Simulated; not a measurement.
System: MoS2/WS2 (heterobilayer).

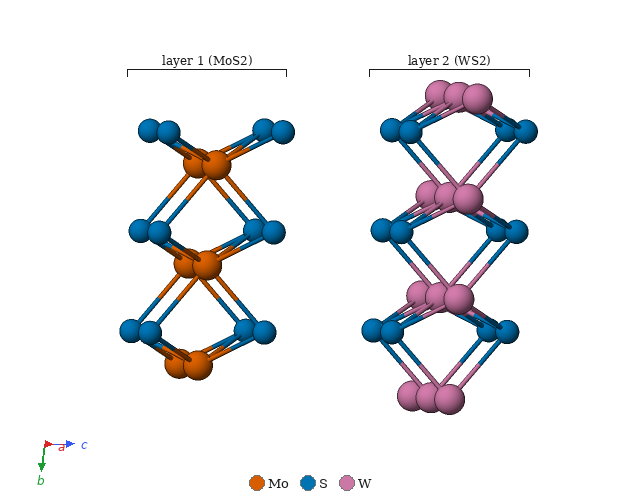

The structure (molybdenum orange, sulfur blue, tungsten pink). Bonds to atoms that aren't drawn are left out. 2×3×1 cells are drawn. Some periodic images of atoms are drawn too.

The cell holds 6 atoms: 1 Mo, 4 S and 1 W. Its edges and angles: a = 3.155 Å, b = 3.155 Å, c = 42.800 Å, α = 90.0°, β = 90.0°, γ = 120.0°. Regions: layer 1 (MoS2), 3 atoms (1 Mo and 2 S); layer 2 (WS2), 3 atoms (1 W and 2 S). Vacuum lies along c.

```xyz
6
Lattice="3.1545 0.0000 0.0000 -1.5773 2.7319 0.0000 0.0000 0.0000 42.8000" Properties=species:S:1:pos:R:3
Mo    0.0000    1.8213   18.0760
S     1.5773    0.9106   19.6413
S     1.5773    0.9106   16.5089
W     0.0000    0.0000   24.7134
S     1.5773    0.9106   26.2911
S     1.5773    0.9106   23.1374
```

The structure was relaxed with PBE-D3(BJ). At the settings of the band run the largest force is still 0.11 eV/Å. The runs that relaxed it are not among those shown. Spin-orbit coupling is left out unless a run names it. PAW set soft_2, made with PBE.

Gaps computed with an electronic-structure code without a self-energy: PBE 1.43 eV.

**Question.** What gap should G0W0 on PBE give (9×9×1 mesh, 599 empty bands, screening to 80 eV, default PAW files)?

About 2.26 eV: on its mesh the run moves the gap from 1.43 eV by +0.83 eV. Bands and cutoff are finite, so the gap is not at the basis limit. The miss can reach some tenths of an eV and take either sign; the mesh is an error of its own. The mesh in the plane is coarse for a sheet; gap and any exciton binding can still move on denser ones. The many-body steps are scalar-relativistic: spin-orbit coupling is not in them.

Run times and hardware (PBE, MoWS4, 6 atoms, k-mesh 9×9×1, cutoff 420 eV), all on 1 × NVIDIA H100 80GB HBM3 (shared by up to 3 runs) with 3 threads of AMD EPYC 7R13 (Zen 3), shared host:

| run | empty bands | screening cutoff | frequencies | wall time |
| --- | --- | --- | --- | --- |
| SCF and bands | – | – | – | 4 s |
| G0W0 | 599 | 80 eV | contour deformation | 75 s |

[Paths, hosts, dates, memory and timing lines, banners, echoed tables and standing remarks are left out of the program output.]

[Logs are printed without paths, hosts, clocks, repeated set-up lines and the standing remarks that a program may print on its own settings, such as how far it seeks lower states.]

[Runs of the session that timed out or met a known fault of the program may be left out.]

[Cells called generated may have been cut or substituted from an entry of the Crystallography Open Database or the Materials Project.]

[Hosts, paths, dates, database ids (printed as entryN), source tags and the programs' standing remarks are cut or masked in the printed files.]
